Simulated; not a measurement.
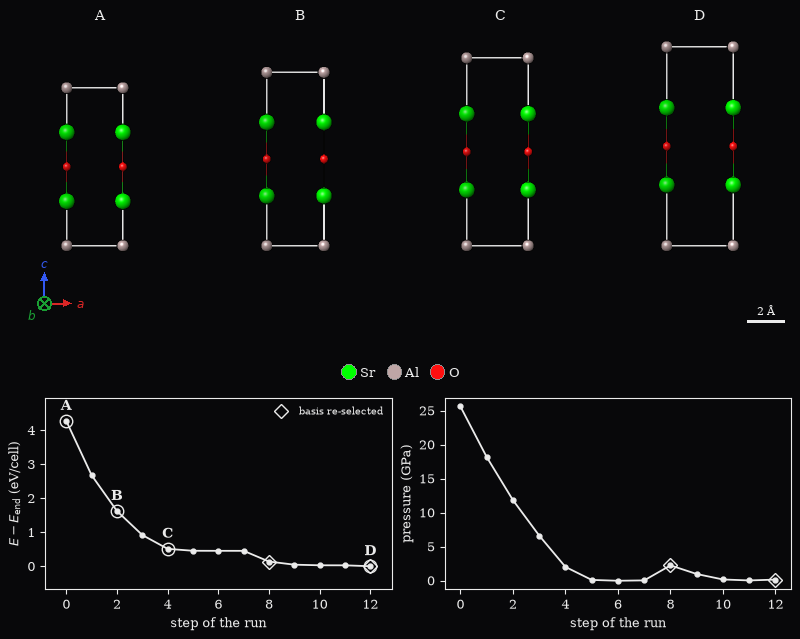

Frames of a relaxation of solid Sr$_{2}$AlO (a generated structure, set up in P6/mmm) (coarse preliminary run), marked on the history of the run. The picture is a ball-and-stick view of the cell of the calculation, seen along the b axis.

Theory: DFT PBE, scalar-relativistic, plane waves, PAW.

The input:
```yaml
crystal:
  lattice:
    - [3.52871077, 0.0, 0.0]
    - [-1.76435539, 3.05595317, 0.0]
    - [0.0, 0.0, 8.60100538]
  atoms:
    - { symbol: Sr, position: [0.0, 0.0, 0.71834835] }
    - { symbol: Sr, position: [0.0, 0.0, 0.28165165] }
    - { symbol: Al, position: [0.0, 0.0, 0.0] }
    - { symbol: O, position: [0.0, 0.0, 0.5] }
basis:
  ecutwfc: 420
kpoints:
  mp_grid: { grid: [6, 6, 2] }
hamiltonian:
  xc: pbe
scf:
  occupations: { method: gaussian, width: 0.1 }
  lower_state_search: "off"
output:
  forces: true
  stress: true
  eigenvalues: true
relax:
  adjacent_minimum: "off"
  f_tol: 0.04
  max_steps: 70
  cell: { stress_tol: 0.4 }
```

Launched with:
```bash
dft run input.yaml --threads 1 --pin off --max-ram 2560MiB --backend cpu --events-out ev --progress --plain --runs-dir out
```

> Describe the path.

Over 10 accepted moves (12 points after the start) the energy falls by 4.274 eV per cell of the calculation. Largest force component: 0.73 eV/Å at the start, 0.0082 eV/Å at the end. The pressure goes from 25.61 to 0.14 GPa. At 2 points the geometry stayed and the basis and grid were re-selected for the new cell (energy shift of 0.315 eV per cell of the calculation at most each time). The largest moves relative to the cell, 0.26 Å, are those of Sr1 and Sr2. Sr2 goes along +c. O and Al stay in place. The drawn cell changes as follows: a = b 3.529 → 4.178 Å (+18.4 %), c 8.601 → 10.830 Å (+25.9 %); the volume changes by +76.5 %. Some distances before and after: Sr1–Al3 2.422 → 3.313 Å, Sr1–Sr1 3.529 → 4.178 Å, Sr1–O4 1.878 → 2.102 Å. The space group stays P6/mmm (No. 191). The run took 31 s on 1 thread of Arm Neoverse V1, on a shared host, peak memory 0.39 GiB. Energy changes below include the shifts from bases selected anew. From step 0 to 2: Sr atoms move most (0.06 Å), volume +14.1 %, energy −2.650 eV per cell of the calculation. From step 2 to 4: Sr atoms move most (0.10 Å), volume +24.7 %, energy −1.112 eV per cell of the calculation. From step 4 to 12: Sr atoms move most (0.09 Å), volume +24.0 %, energy −0.512 eV per cell of the calculation.

Limits of the set-up: without a dispersion correction the spacing of layers or molecules that only dispersion holds together is unreliable.
